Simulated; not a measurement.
A series of calculations on AlPH₅Cl

### Relaxation

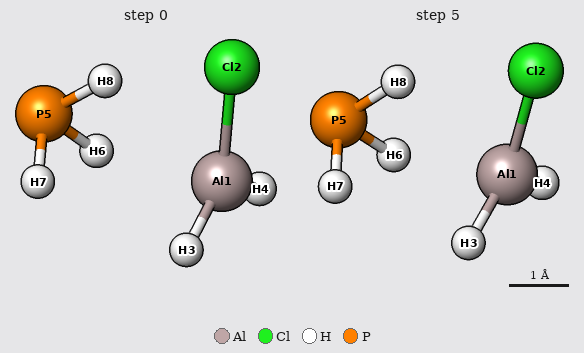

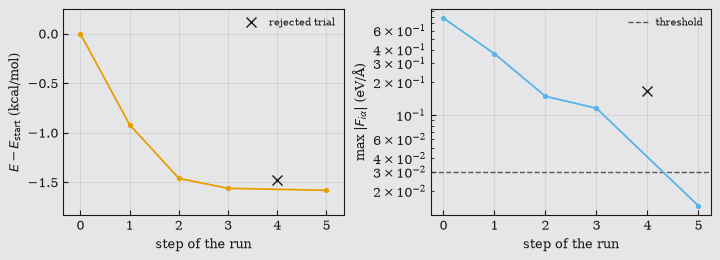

First and last geometry of a relaxation of AlPH₅Cl, with the history of the run. A ball-and-stick model, seen at a tilt.

The run was meant to prepare an end point of a later path (reaction) calculation, from a guessed geometry; whether the relaxed structure still is that end point isn't judged here.

Computed with RKS revPBE-D4/def2-SVP.

The input:
```yaml
crystal:
  periodic: [false, false, false]
  atoms:
    - { symbol: Al, position_ang: [0.027144, 0.093097, 0.093826] }
    - { symbol: Cl, position_ang: [-0.116406, 0.602512, 2.232805] }
    - { symbol: H, position_ang: [1.479058, 0.102147, -0.554352] }
    - { symbol: H, position_ang: [-1.345838, -0.08818, -0.687507] }
    - { symbol: P, position_ang: [0.200753, -3.201773, 1.182592] }
    - { symbol: H, position_ang: [-0.69376, -2.855101, 0.104684] }
    - { symbol: H, position_ang: [1.372292, -2.774826, 0.461001] }
    - { symbol: H, position_ang: [0.045758, -1.938876, 1.83885] }
basis:
  gaussian: { orbitals: def2-SVP }
hamiltonian:
  xc: revpbe
  dispersion: d4
relax:
  f_tol: 0.03
  max_steps: 50
output:
  orbitals: {}
```

Launched with:
```bash
dft run input.yaml --threads 2 --pin off --max-ram 3072MiB --backend cpu --events-out ev --progress --plain --runs-dir out
```

> Read the history and describe the run.

It converged. The largest move after the best rigid fit is that of Cl2, 0.23 Å. Largest moves by element: Cl 0.23 Å, H 0.21 Å, Al 0.16 Å, P 0.11 Å. Among the contacts that change: Al1–P5 3.474 → 3.262 Å, Al1–Cl2 2.203 → 2.144 Å, P5–H8 1.432 → 1.447 Å. The energy falls by 1.58 kcal/mol in 4 accepted moves (5 points after the start). Largest force component: 0.78 eV/Å at the start, 0.015 eV/Å at the end. The line search rejected the trial step at point 4 of the run, counted from 0.

Limits of the set-up: the start holds two separate molecules, 2.6 Å apart at their closest, whose relative position is a soft coordinate.

### Relaxation

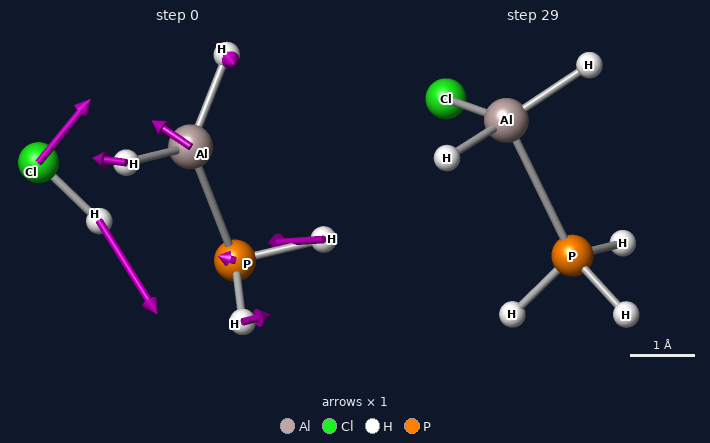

The structure of AlPH5Cl before (left) and after (right) a relaxation, at one scale. The purple arrows give the displacements, at their true length.

Style: ball-and-stick. Shown from a free direction.

The run was meant to prepare an end point of a later path (reaction) calculation, from a guessed geometry; whether the relaxed structure still is that end point isn't judged here.

These are results of RKS revPBE-D4/def2-SVP, not measurements.

The input:
```yaml
crystal:
  periodic: [false, false, false]
  atoms:
    - { symbol: Al, position_ang: [0.099438, -0.55453, -0.362818] }
    - { symbol: Cl, position_ang: [-0.099743, 0.2924, 2.947969] }
    - { symbol: H, position_ang: [1.453292, 0.253664, -0.624381] }
    - { symbol: H, position_ang: [-1.336055, -0.028505, -0.831279] }
    - { symbol: P, position_ang: [0.200504, -2.584049, 0.716919] }
    - { symbol: H, position_ang: [-0.708446, -3.318651, -0.12043] }
    - { symbol: H, position_ang: [1.413791, -3.077635, 0.127623] }
    - { symbol: H, position_ang: [-0.053781, -1.043693, 2.818297] }
basis:
  gaussian: { orbitals: def2-SVP }
hamiltonian:
  xc: revpbe
  dispersion: d4
relax:
  f_tol: 0.03
  max_steps: 50
```

Command:
```bash
dft run input.yaml --threads 2 --pin off --max-ram 3072MiB --backend cpu --events-out ev --progress --plain --runs-dir out
```

Summarise the run.

Answer. H8 moves most after the best rigid fit: 1.97 Å. By element the largest moves are H 1.97 Å, Cl 1.33 Å, Al 0.78 Å, P 0.30 Å. Some distances before and after: Cl2–H8 1.343 → 3.585 Å, Al1–Cl2 3.423 → 2.174 Å, P5–H8 2.618 → 1.427 Å, Al1–P5 2.301 → 2.550 Å. New bonds form, among them: Al1–Cl2 (3.42 → 2.17 Å), P5–H8 (2.62 → 1.43 Å). Bonds break, among them: Cl2–H8 (1.34 → 3.58 Å). Among the angles between lasting bonds that change: Al1–P5–H7 98.5° → 127.4°, H3–Al1–P5 119.1° → 101.0°, H4–Al1–P5 117.8° → 101.0°. After 25 accepted moves (29 points after the start) the energy has fallen by 1.623 eV. Largest force component: 0.85 eV/Å at the start, 0.0031 eV/Å at the end. The line search rejected the trial steps at points 3, 19, 23, 26 of the run, counted from 0. The forces were under the threshold at step 20 (counted from 0), but the run went on from there. Cost: 41 s on 2 threads of Arm Neoverse V1, with other jobs on the host, peak memory 0.14 GiB.

Limits of the set-up: the start holds two separate molecules, 2.6 Å apart at their closest, whose relative position is a soft coordinate.

### Path

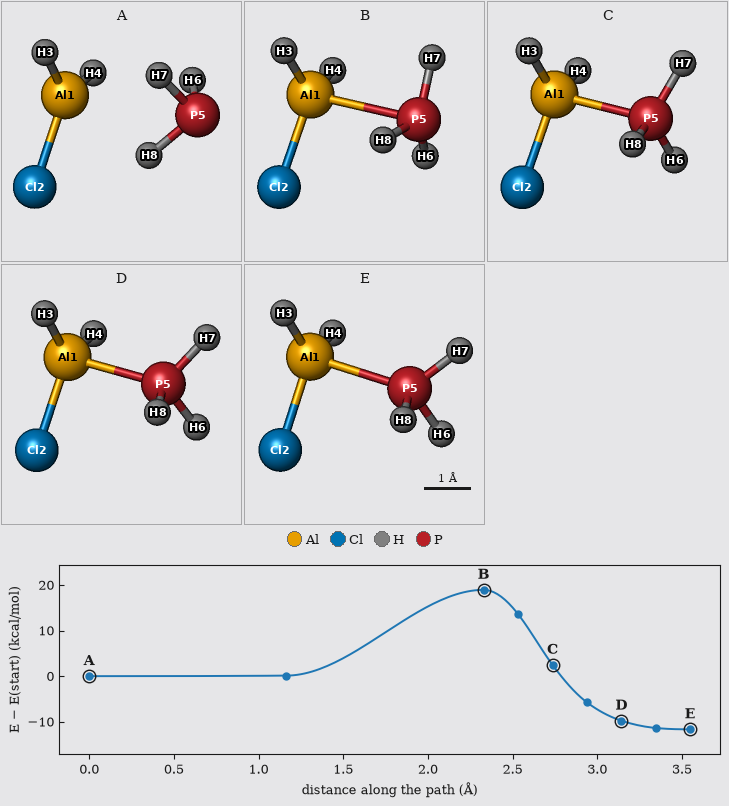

A nudged-elastic-band calculation for AlPH5Cl, made up at the start of AlH2Cl and PH$_{3}$. Images are numbered from 0 (start) to 8 (end). Frames A to E are images 0, 2, 4, 6, 8. The picture is a ball-and-stick view, seen at a tilt.

The calculation used an electronic-structure code, RKS revPBE-D4/def2-SVP. Set-up: 7 movable images; climbing image; force threshold 0.05 eV/Å; iteration limit 60; starting path through a guess of the saddle point.

Q: What happens along the path, and what is the barrier?

A: The highest point, image 2, lies 18.9 kcal/mol above the start and 30.6 kcal/mol above the end; the end is at −11.7 kcal/mol relative to the start. Forming: Al1–P5 (3.26 → 2.71 at the top → 2.55 Å). The band converged in 37 iterations. The largest component of the band force went from 6.1 to 0.019 eV/Å. The climbing image converged on the top of the path. Its vibrational analysis gives one imaginary mode (895i cm⁻¹), as a transition state must have.

Limits of the set-up: the start holds two separate molecules, 2.5 Å apart at their closest, whose relative position is a soft coordinate.
